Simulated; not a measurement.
**BeNaH (singlet): inputs that go wrong at distance Be1–H3 = 1.216 Å**

2 inputs are run for BeNaH (singlet) as typed; the log has to tell whether the result can be used and what must change.

Program: an electronic-structure code, Gaussian basis. Level of theory: the settings change from run to run. These are calculated values, not measurements.

34 further runs of the same task are left out: 22 for a known fault of the program, 10 that didn't finish, 2 set aside as unsound or not needed. Runs told in other sessions of the task aren't counted.

**1. The geometry**

The geometry derives from a PBE0/def2-TZVP stationary point (not a proven minimum). One bond is set to the value named and the two fragments are kept rigid.

3 atoms, charge 0, spin multiplicity 1.

Atoms are counted from 1 here; the program's logs count them from 0.

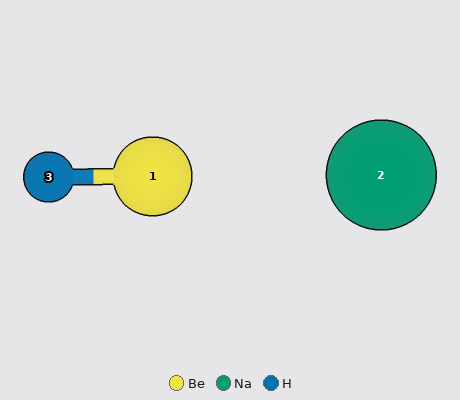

The structure; beryllium yellow, sodium teal, hydrogen blue; atoms are numbered from 1 in the order of the file.

**2. Input 1**

The input, in.yaml:

```yaml
crystal:
  periodic: [false, false, false]
  atoms:
    - {symbol: Be, position_ang: [0.000000, 0.000000, 0.487133]}
    - {symbol: Na, position_ang: [0.000000, 0.000000, -2.190267]}
    - {symbol: H, position_ang: [0.000000, 0.000000, 1.703133]}
basis:
  gaussian: {orbitals: STO-3G}
magnetization: {spin_polarized: true, initial_magnetization: 1}
correlation: {method: ccsd_t, electrons: all}
```

On the command line:

```
dft run in.yaml --threads 1 --pin off --events-out ev --progress --plain --max-ram 2393MiB
```

The program printed:

```text
Error: a molecule whose nuclei and cores have a total charge of 16 cannot have a net charge of 0 together with 1 unpaired electrons
```

It took 0.03 s on 1 thread of Intel Xeon at 2.60GHz, shared host.

Diagnosis: The run was refused. The number of unpaired electrons doesn't fit the electron count. To mend it, make charge and initial_magnetization agree.

**3. Input 2**

The input, in.yaml:

```yaml
crystal:
  periodic: [false, false, false]
  atoms:
    - {symbol: Be, position_ang: [0.000000, 0.000000, 0.487133]}
    - {symbol: Na, position_ang: [0.000000, 0.000000, -2.190267]}
    - {symbol: H, position_ang: [0.000000, 0.000000, 1.703133]}
basis:
  gaussian: {orbitals: aug-cc-pVDZ}
correlation: {method: fic_mrcisd_q, electrons: valence, active_space: {window: {electrons: 2, orbitals: 2}}}
magnetization: {spin_polarized: true, initial_magnetization: 0}
```

The command is unchanged.

The program printed:

```text
Error: invalid value for `correlation.active_space`: it starts from restricted Hartree–Fock orbitals; set hamiltonian.xc: hf without magnetization.spin_polarized
```

Run time: 0.03 s. Hardware: 1 thread of Intel Xeon at 2.60GHz, shared host.

What is wrong: The run was refused. An active space is asked on unrestricted orbitals. Cure: drop spin_polarized: true.

**4. How the runs ended**

```csv
input,level,ended,cause,time
1,CCSD(T) on UHF/STO-3G,refused,the number of unpaired electrons doesn't fit the electron count,0.03 s
2,"MRCISD+Q(2,2)/aug-cc-pVDZ",refused,an active space is asked on unrestricted orbitals,0.03 s
```

2 refused.
